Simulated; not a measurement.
# Layer-resolved density of states of Na/Al(100)

The density of states of Na/Al(100), projected onto the atoms of each layer (PBE, 6 × 6 k-points in the plane). Symbols along the top name the layers, the dashed line is the Fermi level. The brightest or darkest 1 % of values share one colour.

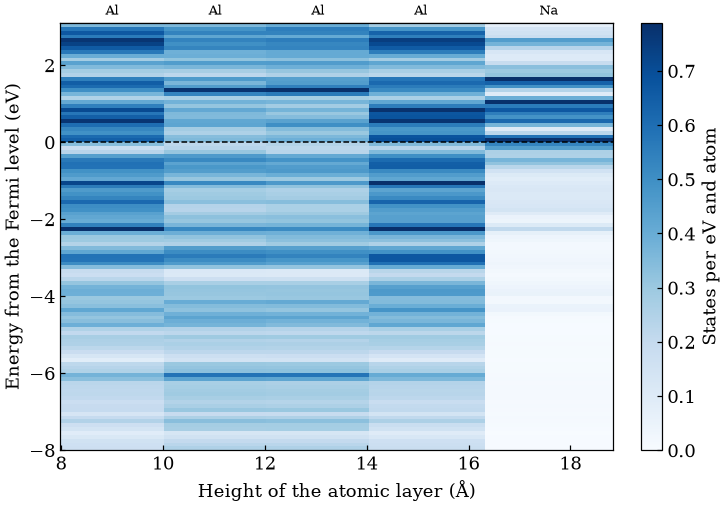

Within 1 eV of the Fermi level the Al layer at 15.1 Å has the most states, 0.55 per eV and atom, and the Al layers at 11.0 and 13.0 Å the fewest, 0.36. There is one Na atom to 16.4 Å² of surface. Na sits on the upper face alone, in hollows; whether it would rather sit elsewhere isn't told here. The lower face is bare. Only some of the empty bands were computed, so the map stops below the last of them and may lack states near its top.

Measured cost: 2.3 min on 2 threads of Arm Neoverse N1, shared host (relaxation of atoms and DOS, PBE, NaAl8, 18 atoms, k-mesh 6×6×1, cutoff 420 eV).
